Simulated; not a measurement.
# UB3LYP/6-31G(d) (Cartesian functions) run of C2H2FSi (SMILES C#C[SiH]F)

Aim: the vertical doublet–quartet gap of C2H2FSi at UB3LYP/6-31G* (Cartesian functions), from 2 runs. 

Program for the calculation: unnamed code.

46 further runs of the same task are left out: 46 set aside as unsound or not needed.

**1. The structure to begin with**

The species is C2H2FSi (6 atoms), meant as a doublet with charge 0. SMILES: `C#C[SiH]F`. Geometry: relaxed at PBE0-D4/def2-TZVP.

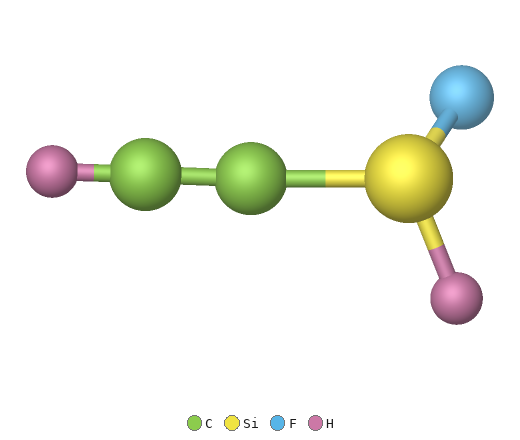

Viewed from a chosen angle; carbon green, silicon yellow, fluorine blue, hydrogen pink.

**2. The energy at UB3LYP/6-31G(d) (Cartesian functions)**

The input, input.yaml:

```yaml
crystal:
  periodic: [false, false, false]
  atoms:
    - {symbol: C, position_ang: [0.118100, -0.680000, -1.605700]}
    - {symbol: C, position_ang: [0.120400, -0.213700, -0.490100]}
    - {symbol: Si, position_ang: [0.338300, 0.466700, 1.168800]}
    - {symbol: F, position_ang: [-0.478000, -0.412300, 2.226800]}
    - {symbol: H, position_ang: [0.100300, -1.089200, -2.590300]}
    - {symbol: H, position_ang: [-0.157100, 1.864400, 1.244300]}
basis:
  gaussian:
    orbitals: "6-31G*"
magnetization:
  spin_polarized: true
  initial_magnetization: 1
hamiltonian:
  xc: {name: B3LYP}
accuracy: high
output: {orbitals: {seedname: orbitals}}
```

On the command line:

```console
$ dft run input.yaml --threads 1 --pin off --max-ram 3480MiB --events-out events.jsonl --progress --plain --runs-dir runs
```

The log of the run:

```text
Warning: RAYON_NUM_THREADS=1 ignored (pool sized by the plan → 1); use --threads N
Functional definition: B3LYP
  name "B3LYP"
  parameter a0 = 0.2
  parameter ax = 0.72
  parameter ac = 0.81
  exchange = (1 - a0 - ax)*slater_x + ax*b88_x + a0*exact_x
  correlation = (1 - ac)*vwn_rpa_c + ac*lyp_c
1380 factors; integrals over basis functions are off by at most 3.6e-9 eV
mean field evaluation 1: about -12693.6513 eV, gradient 3.4e1 eV
mean field evaluation 2: about -12685.6730 eV, gradient 5.0e1 eV
mean field evaluation 4: about -12698.7850 eV, gradient 7.9e0 eV
mean field evaluation 8: about -12699.1852 eV, gradient 1.6e-1 eV
mean field evaluation 16: about -12699.1853 eV, gradient 1.8e-4 eV
mean field -12699.18532810 eV, -466.6864529908 hartree, gradient 2.9e-8 eV, S^2 0.753682; 0 other end points of the search recorded, 0 dependent functions left out
reference -12699.18536340 eV, -466.6864542880 hartree; 19, 18 occupied and 49, 50 virtual orbitals, 1380 factors
Total energy: -12699.18536340 eV, -466.6864542880 hartree
```

Wall time 9.6 s (1 thread of Arm Neoverse V1, shared host); peak memory 0.26 GiB.

**3. The quartet, same level**

The input, input.yaml:

```yaml
basis:
  gaussian: {orbitals: "6-31G*"}
crystal:
  periodic: [false, false, false]
  atoms:
    - symbol: C
      position_ang: [0.118100, -0.680000, -1.605700]
    - symbol: C
      position_ang: [0.120400, -0.213700, -0.490100]
    - symbol: Si
      position_ang: [0.338300, 0.466700, 1.168800]
    - symbol: F
      position_ang: [-0.478000, -0.412300, 2.226800]
    - symbol: H
      position_ang: [0.100300, -1.089200, -2.590300]
    - symbol: H
      position_ang: [-0.157100, 1.864400, 1.244300]
magnetization: {spin_polarized: true, initial_magnetization: 3}
hamiltonian: {xc: {name: B3LYP}}
accuracy: high
output: {orbitals: {seedname: orbitals}}
```

On the command line:

```console
$ dft run input.yaml --threads 1 --pin off --max-ram 3480MiB --events-out events.jsonl --progress --plain --runs-dir runs
```

The log of the run:

```text
Warning: RAYON_NUM_THREADS=1 ignored (pool sized by the plan → 1); use --threads N
[... 7 set-up lines as earlier in the session ...]
1381 factors; integrals over basis functions are off by at most 3.6e-9 eV
mean field evaluation 1: about -12688.6387 eV, gradient 3.3e1 eV
mean field evaluation 2: about -12677.1575 eV, gradient 5.3e1 eV
mean field evaluation 4: about -12693.8359 eV, gradient 5.5e0 eV
mean field evaluation 8: about -12694.1054 eV, gradient 3.1e-1 eV
mean field evaluation 16: about -12694.1195 eV, gradient 3.9e-2 eV
mean field evaluation 32: about -12694.1200 eV, gradient 1.0e-5 eV
mean field -12694.11995542 eV, -466.5003039782 hartree, gradient 7.3e-8 eV, S^2 3.757733; 2 other end points of the search recorded, 0 dependent functions left out
reference -12694.11999146 eV, -466.5003053025 hartree; 20, 17 occupied and 48, 51 virtual orbitals, 1381 factors
Total energy: -12694.11999146 eV, -466.5003053025 hartree
```

Wall time 19 s (1 thread of Arm Neoverse V1, shared host); peak memory 0.26 GiB.

**4. What came out**

Level: UB3LYP/6-31G* (Cartesian functions).

| quantity | value |
| --- | --- |
| doublet: total energy | -466.68645 Eh |
| doublet: HOMO energy (highest over α and β) | -5.90 eV |
| doublet: LUMO energy (lowest over α and β) | -2.89 eV |
| doublet: ⟨S²⟩ | 0.754 |
| quartet: total energy | -466.50031 Eh |
| quartet: HOMO energy (highest over α and β) | -3.33 eV |
| quartet: ⟨S²⟩ | 3.758 |
| vertical energy of the quartet above the doublet | 5.065 eV |

**Reading.** At this shape the quartet lies 5.07 eV (117 kcal/mol) above the doublet.
